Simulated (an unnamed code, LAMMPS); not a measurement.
# Glassy 79SiO2-5MgO-5Li2O-5ZnO-7MnO (mol %) (119 atoms): cost and accuracy of settings, part 4 of 4

Aim: see how far forces, energy, pressure and gap of glassy 79SiO2-5MgO-5Li2O-5ZnO-7MnO (mol %) (119 atoms) move when the settings change, and what each change costs. A setting counts as converged where the r.m.s. difference of forces stays under 1 % of the r.m.s. force.

unnamed code; Kohn-Sham DFT, PBE, PAW (set soft_2), plane waves.

The cell: 33 Si, 2 Mg, 4 Li, 2 Zn, 3 Mn and 75 O. The quench rate of 50 K/ps is orders of magnitude faster than experiment. The starting topology of bonds comes from the classical model. Without a Hubbard term or exact exchange, open shells on Mn are likely too delocalised. Only the Γ point is sampled in the main run, in a cell whose shortest periodic width is 12 Å.

So far. Step 10 (Cutoff 200 eV): Forces differ from the reference by 261 meV/Å r.m.s., 28 % of their size, far over a tolerance of 1 %; the energy by +4702 meV/atom, the pressure by +0.68 GPa and the gap by +0.11 eV. The setting is coarser than the default on purpose. Step 11 (Other settings): Forces differ from the reference by 0.78 meV/Å r.m.s., 0.083 % of their size; the gap by +0.028 eV.

**13. The reference in detail**

With the settings judged, the reference run is read for its physics.

Length of the force by element:

```tsv
element	coordination	atoms	mean length of the force (eV/Å)	spread	least	most
Li	all	4	0.413	0.230	0.242	0.806
Mg	all	2	0.640	0.216	0.425	0.856
Mn	all	3	0.827	0.201	0.550	1.02
O	all	75	1.45	0.646	0.149	2.98
Si	all	33	1.79	0.586	0.711	2.92
Zn	all	2	0.750	0.178	0.572	0.928
```

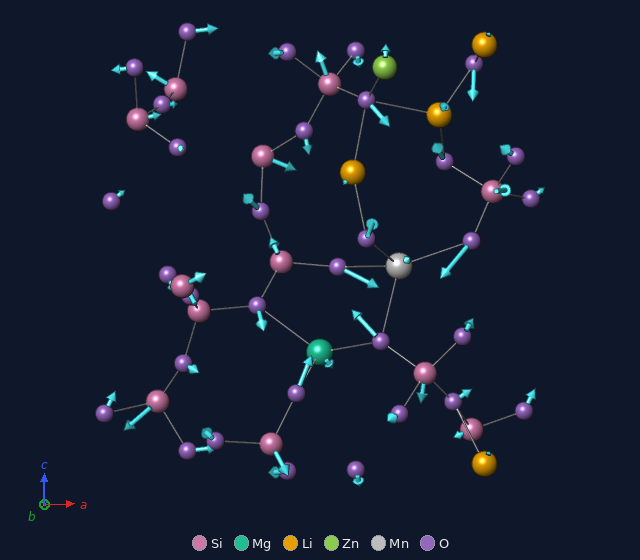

Forces as arrows; the longest in the cell is 2.98 eV/Å. Drawn is a slice 4 Å thick, seen along the normal of the ac plane. Bonds to atoms that aren't drawn are left out.

Löwdin charges by element (they lack the spilled electrons, 0.070 e an atom on average):

```tsv
element	coordination	atoms	mean charge (e)	spread	least	most
Li	all	4	0.798	0.015	0.773	0.814
Mg	all	2	1.64	3.0e-4	1.64	1.64
Mn	all	3	1.33	0.0062	1.33	1.34
O	all	75	-0.845	0.0785	-1.05	-0.776
Si	all	33	1.76	0.0464	1.67	1.83
Zn	all	2	1.50	0.0044	1.50	1.51
```

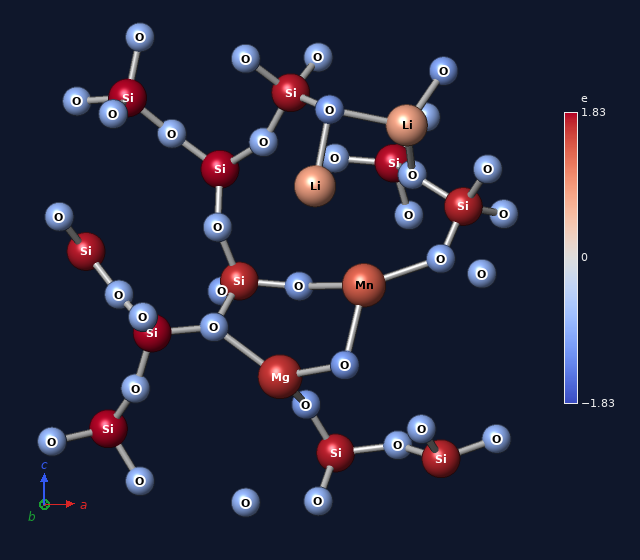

Atoms coloured by Löwdin charge. Drawn is a slice 4 Å thick, seen along the normal of the ac plane. Bonds to atoms that aren't drawn are left out.

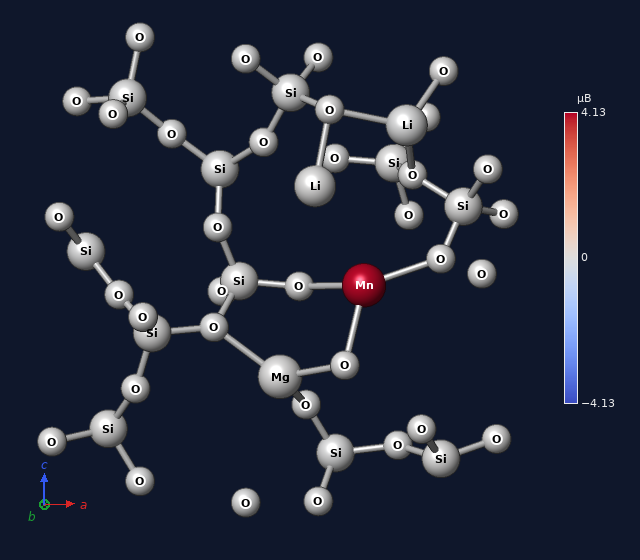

Atoms coloured by their magnetic moment. Drawn is a slice 4 Å thick, seen along the normal of the ac plane. Bonds to atoms that aren't drawn are left out.

Magnetic moments by element:

```tsv
element	coordination	atoms	mean moment (μB)	spread	least	most
Li	all	4	1.0e-4	3.0e-4	-2.0e-4	5.0e-4
Mg	all	2	3.0e-4	1.0e-4	2.0e-4	4.0e-4
Mn	all	3	1.37	3.87	-4.10	4.13
O	all	75	0.0017	0.011	-0.0439	0.0468
Si	all	33	1.0e-4	7.0e-4	-0.002	0.0027
Zn	all	2	-4.0e-4	5.0e-4	-9.0e-4	1.0e-4
```

Density of states as counts of states in windows of 1 eV (from the Fermi level), total and the larger projections:

```tsv
from (eV)	to (eV)	total up	total down	O p	Si p	Mn d
-14	-13	0.1	0.1	0.1	0.0	0.0
-13	-12	5.9	5.9	8.0	0.5	0.0
-12	-11	8.3	8.3	11.3	1.1	0.0
-11	-10	9.8	9.7	13.8	2.1	0.0
-10	-9	17.1	17.1	25.8	6.0	0.0
-9	-8	20.6	20.6	29.1	6.7	0.0
-8	-7	16.8	16.2	21.3	2.6	0.2
-7	-6	40.5	40.6	64.1	5.1	0.6
-6	-5	39.9	39.5	70.9	2.8	0.8
-5	-4	42.8	42.7	78.3	1.8	1.9
-4	-3	26.9	25.4	46.8	0.8	3.5
-3	-2	15.1	10.0	18.2	0.4	5.8
-2	-1	1.1	3.2	1.5	0.1	2.6
-1	0	0.0	0.5	0.2	0.0	0.3
0	1	0.0	0.9	0.0	0.0	0.8
1	2	2.9	10.2	0.7	0.2	9.7
2	3	8.0	3.2	1.1	1.1	3.0
3	4	8.1	8.9	1.4	4.1	0.2
4	5	13.6	14.1	2.2	9.3	0.1
```

The curve was stored every 0.10 eV, coarse against its broadening of 0.08 eV, so these counts are rough.

Between -26 and -14 eV lie 150 more states.

The stored curve holds about 635 of the 683 electrons; the rest, give or take the few that broadening carries across the Fermi level, lie in deeper levels below its range.

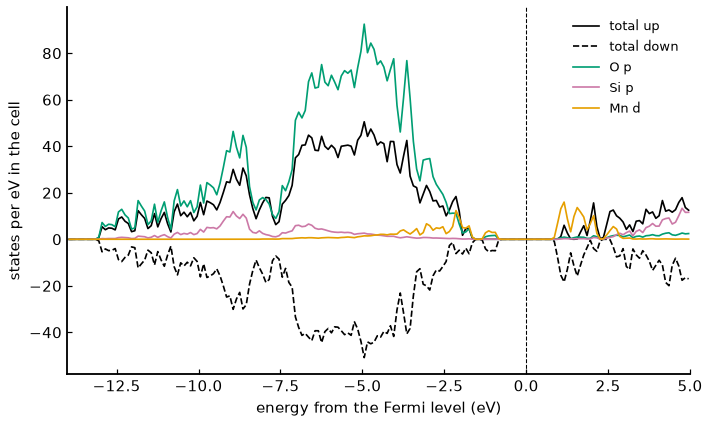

Total and projected density of states, with the broadening of the input. Down spins are drawn downwards.

Not all projections were asked for or kept, so they needn't add up to the total.

The levels nearest the highest filled one (over half full), pooled over k-points and spins:

```tsv
level less the highest filled one (eV)	occupation
-1.07	1
-0.962	1
-0.805	1
-0.764	1
-0.197	1
0	1
1.97	0
2.04	0
2.10	0
2.15	0
2.16	0
2.20	0
```

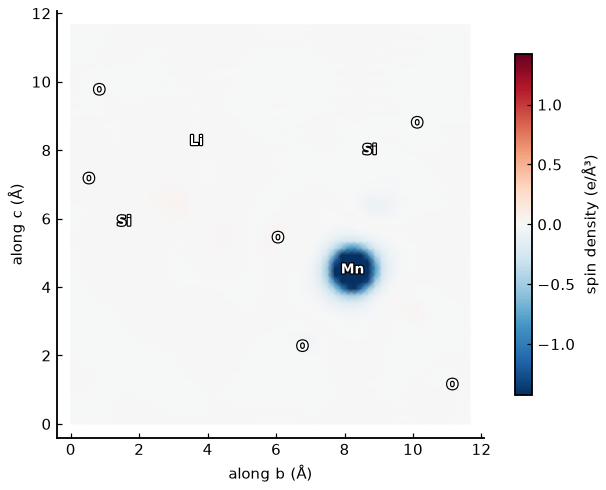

Spin density in the bc plane at fractional x = 0.555, with atoms of Si and Li and Mn and O within 0.2 Å of it.

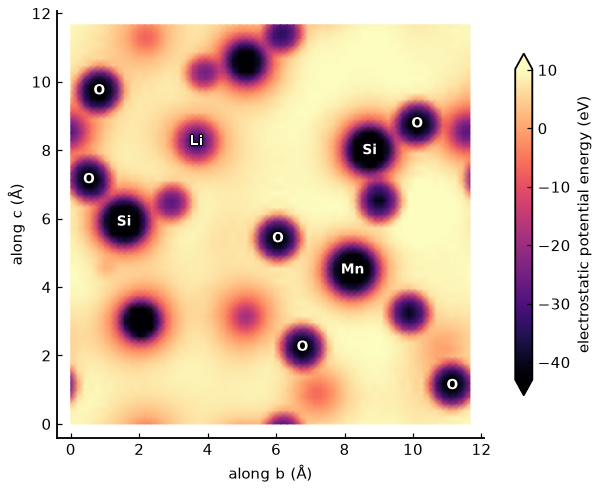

Electrostatic potential energy in the bc plane at fractional x = 0.555, with atoms of Si and Li and Mn and O within 0.2 Å of it. With pseudopotentials it is smooth inside the atoms' cores, unlike the true potential.

Forces differ by site in this geometry: O atoms with 3 neighbours bear 1.9 eV/Å on average, against 1.3 eV/Å for those with 2. Mean Löwdin charges: Li +0.80, Mg +1.64, Mn +1.33, O -0.85, Si +1.76, Zn +1.50 e (they miss 1.2 % of the electrons, so they add up to more than the cell's charge). The cell holds a total moment of 5 μB, from site moments of up to 4.1 μB that point both ways; no search proves this magnetic order the lowest. The largest share in the top eV of filled states is Mn d (61 % of the projected weight), and in the lowest eV of empty states Mn d (80 % of the projected weight).

**14. Distances and neighbours**

These statistics describe the geometry on which the runs were made.

Density 2.62 g/cm³, 13.33 Å³ an atom.

Pair distribution functions g(r), in bins of 0.2 Å:

```tsv
r (Å)	total	O-O	O-Si	O-Li	O-Mn	O-Mg	O-Zn
1.50	1.95	0.00	5.55	0.00	0.00	0.00	0.00
1.70	2.59	0.00	7.42	0.00	0.00	0.00	0.00
1.90	0.23	0.00	0.00	2.73	0.00	0.00	5.50
2.10	0.43	0.00	0.00	2.94	3.70	7.70	1.02
2.30	0.17	0.00	0.00	0.81	3.21	0.78	0.81
2.50	1.29	2.95	0.00	1.00	0.88	0.66	0.69
2.70	1.40	3.29	0.00	0.00	0.77	0.59	0.00
2.90	0.51	0.56	0.03	0.49	0.00	0.00	0.49
3.10	1.02	1.01	0.36	0.43	0.30	0.42	0.42
3.30	0.92	0.97	0.70	1.14	1.03	0.00	0.40
3.50	0.87	0.48	1.21	1.38	0.00	1.38	1.41
3.70	1.05	0.73	1.70	1.24	0.40	0.93	0.95
3.90	1.00	0.69	1.55	0.81	1.69	1.11	0.83
4.10	1.27	0.88	1.71	2.02	1.67	0.98	1.50
4.30	1.00	0.45	1.58	0.79	1.50	1.83	1.14
4.50	1.01	1.00	0.92	1.45	1.52	0.82	1.46
4.70	1.09	1.33	0.72	0.86	1.27	1.91	1.91
4.90	1.02	1.42	0.58	1.06	0.83	1.24	0.87
5.10	1.05	1.36	0.63	0.81	0.44	0.65	0.98
5.30	0.89	1.15	0.70	0.67	0.90	0.45	0.75
5.50	1.00	1.04	0.99	0.90	0.74	0.70	0.99
5.70	1.01	0.85	1.16	1.50	0.79	0.52	0.39
```

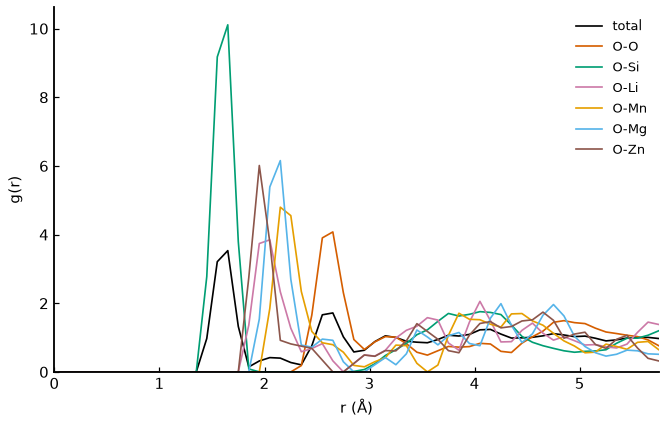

Pair distribution functions, lightly smoothed.

Bonds by pair of elements; cutoffs follow the first minimum of g(r), held within bounds set by covalent radii, and pairs that aren't listed don't count as bonded:

```tsv
pair A-B	cutoff (Å)	bonds	mean length (Å)	spread (Å)	shortest (Å)	B about A	A about B
O-Si	2.08	132	1.61	0.033	1.54	1.76	4
O-Li	2.43	14	2.09	0.141	1.95	0.187	3.5
O-Mn	2.58	13	2.23	0.105	2.12	0.173	4.33
O-Mg	2.43	9	2.11	0.086	2.02	0.12	4.5
O-Zn	2.2	6	1.97	0.04	1.92	0.08	3
```

The cutoffs for O-Mn and O-Mg fall short of the minimum of g(r), so counts run low and odd coordinations can be artefacts.

How many atoms have how many bonded neighbours:

```tsv
element	mean	2	3	4	5
Li	3.5	1	1	1	1
Mg	4.5	0	0	1	1
Mn	4.33	0	0	2	1
O	2.32	55	16	4	0
Si	4	0	0	33	0
Zn	3	0	2	0	0
```

Oxygen atoms by the number of network formers (Si, P, Ge, B, Al, As, Ga) bound to them:

```tsv
network formers bound to O	O atoms	per cent
0	0	0
1	18	24
2	57	76
```

Network units: each former by its oxygen neighbours and how many of them bridge to another former:

```tsv
former	O neighbours	bridging O	atoms
Si	4	2	3
Si	4	3	12
Si	4	4	18
```

Rings of the network by King's shortest-path rule, up to 12 atoms, one path for each pair of neighbours; H, halogens, alkali and alkaline-earth atoms are left out, and the last column divides by all other atoms, bonded or not:

```tsv
ring size (atoms)	rings	per network atom
4	2	0.018
6	1	0.009
8	11	0.097
10	22	0.195
12	12	0.106
```

For some of the pairs, g(r) has its first main peak near 2.6 Å (O-O), 1.6 Å (O-Si), 2.0 Å (O-Li), 2.2 Å (O-Mn), 2.1 Å (O-Mg) and 2.0 Å (O-Zn). Counting bonds to Si alone, not to Mn and Zn, 76 % of the oxygens join two of these atoms and 24 % one. The commonest Si unit has 4 oxygens, 4 of them shared with other formers (18 of 33 atoms). Rings of 10 atoms are the most common (46 % of those counted); sizes run from 4 to 12, where the search stops.

Local excerpt of 11 atoms (numbers count through the whole input) about O83, which bears the longest force; x, y, z are measured from there.

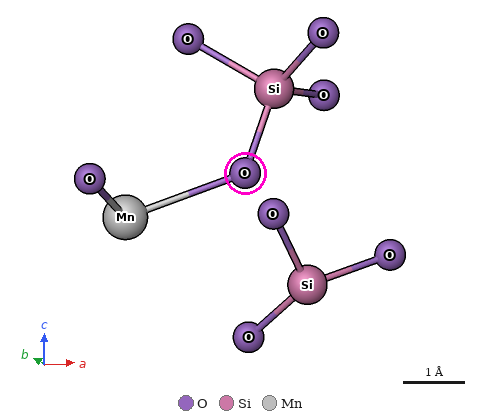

The atoms of the table, within 3.4 Å (arrows a, b, c point along x, y, z); some may hide others; the central atom is ringed.

```tsv
atom	x	y	z	distance (Å)	bonds	Löwdin charge (e)	moment (μB)	Fx	Fy	Fz (eV/Å)
O83	0.00	0.00	0.00	0.00	2	-0.90	0.03	-1.83	-1.30	-1.97
Si32	0.62	0.51	1.33	1.55	4	1.71	0.00	0.97	2.46	-0.12
Mn43	-2.01	0.19	-0.70	2.13	4	1.33	4.08	0.27	-0.40	0.26
O107	-0.66	1.27	2.10	2.54	3	-0.83	0.00	-0.62	-1.48	1.12
O53	1.77	1.67	1.02	2.64	2	-0.81	0.00	0.50	0.00	0.40
O72	1.19	-0.60	2.40	2.74	3	-0.79	0.00	-0.83	-0.81	0.59
O56	-0.37	-1.72	-2.51	3.06	2	-0.79	0.00	0.51	0.51	0.78
Si21	0.39	-2.69	-1.52	3.12	4	1.80	0.00	0.48	-1.29	-1.17
O91	1.89	-2.37	-1.12	3.23	2	-0.78	0.00	0.01	0.44	0.29
O52	-0.33	-3.28	-0.23	3.30	2	-0.78	0.00	-0.71	1.13	-0.16
O115	-3.02	-1.44	0.20	3.35	3	-0.97	0.05	0.55	2.47	0.80
```

The column of bonds counts only the pairs O-Si within 2.08 Å, O-Li within 2.43 Å, O-Mn within 2.58 Å, O-Mg within 2.43 Å, O-Zn within 2.20 Å; other neighbours, such as metal atoms beside each other in a compound, aren't counted, and periodic images can show an atom twice.

**15. Results**

| Item | Value |
| --- | --- |
| free energy per atom | -728.1718 eV/atom |
| pressure | 4.784 GPa |
| r.m.s. force component | 0.9332 eV/Å |
| gap (highest filled to lowest empty level) | 1.974 eV |
| wall time of the 9 DFT runs | 17 min |

What this shows: Tightening the reference moves its forces by 0.058 % with a cutoff of 500 eV and 0.17 % with the k-mesh 2×2×2, within the tolerance. Of the other numerical variants, cutoff 200 eV (28 %) lies over 1 %. Among the changes of functional, dispersion, potentials or spin set against this reference that can be judged, functional r2SCAN (500 eV) moves the forces most, by 134 meV/Å r.m.s. (14 %). Left aside here: hamiltonian.hubbard.double_counting = "amf" and hamiltonian.hubbard.sites = [{"species": "Mn", "l": "d", "u_eff": 2.0}] (0.78 meV/Å).

Filled and empty levels are parted by 1.97 eV (at Γ alone); a semilocal functional tends to put such gaps too low. In a disordered cell it changes from sample to sample, and tail or defect levels can set it. Forces differ by site in this geometry: O atoms with 3 neighbours bear 1.9 eV/Å on average, against 1.3 eV/Å for those with 2.

What to keep in mind: The geometry was minimised with a classical potential after classical dynamics and isn't relaxed at this level: its force components are 0.93 eV/Å r.m.s. The run was spin polarised, started with 2 moments up and 1 down in a pattern of our own, ending at 5.0 μB in the cell; that starting order needn't be the real material's, and it bears on forces, charges and levels. With open d shells in the cell, the gap can be one between d levels of these ions, not the gap of the host. The pressure of 4.8 GPa belongs to a cell and atoms that aren't relaxed at this level.

Wall times in the study that this comes from, which may hold more runs than are used here (Li4Mg2Mn3Zn2Si33O75, 119 atoms), on shared hosts:

| program | run | level | k-mesh | cutoff | hardware | wall time |
| --- | --- | --- | --- | --- | --- | --- |
| unnamed code | SCF and DOS | PBE, spin-polarised | 1×1×1 | 420 eV | 8 threads of Arm Neoverse V2 | 47 s |
| unnamed code | SCF and DOS | PBE, spin-polarised | 2×2×2 | 420 eV | 8 threads of Arm Neoverse V2 | 7.5 min |
| unnamed code | SCF and DOS | PBE, spin-polarised | 1×1×1 | 500 eV | 8 threads of Arm Neoverse V2 | 55 s |
| unnamed code | SCF and DOS | PBEsol, spin-polarised | 1×1×1 | 420 eV | 8 threads of Arm Neoverse V2 | 46 s |
| unnamed code | SCF and DOS | PBE+D3(BJ), spin-polarised | 1×1×1 | 420 eV | 8 threads of Arm Neoverse V2 | 43 s |
| unnamed code | SCF and DOS | r2SCAN, spin-polarised | 1×1×1 | 500 eV | 8 threads of Arm Neoverse V2 | 1.9 min |
| unnamed code | SCF and DOS | PBE, spin-polarised | 1×1×1 | 930 eV | 8 threads of Arm Neoverse V2 | 3.3 min |
| unnamed code | SCF and DOS (altered settings) | PBE, spin-polarised | 1×1×1 | 200 eV | 8 threads of Arm Neoverse V2 | 17 s |
| unnamed code | SCF and DOS | PBE+U, spin-polarised | 1×1×1 | 420 eV | 8 threads of Arm Neoverse V2 | 45 s |

[Logs are printed without paths, hosts, clocks, repeated set-up lines and the standing remarks that a program may print on its own settings, such as how far it seeks lower states.]

[Hosts, paths, dates, database ids (printed as entryN), source tags and the programs' standing remarks are cut or masked in the printed files.]
